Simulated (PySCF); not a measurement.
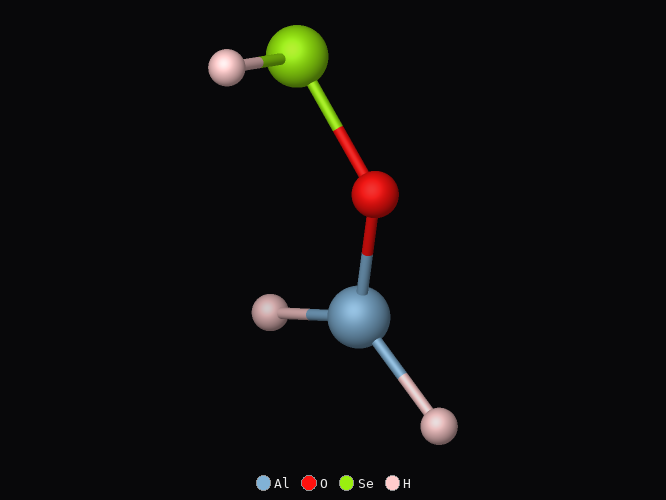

Computed geometry: PBE0-D4/def2-TZVP optimisation. No frequency run is at hand to confirm it as a minimum. Level of theory: RHF-CCSD(T), frozen core/def2-TZVPP, density fitting (PySCF 2.14.0).

Computed properties:

The species is AlH₃OSe (`[AlH2][O][SeH]`).
- T1 diagnostic: 0.012

Timing: the CCSD(T)/def2-TZVPP run behind this (6 atoms in its input) took 3 min on 2 threads of Intel Xeon at 2.6 GHz. The host was shared with other jobs, which can slow a run.
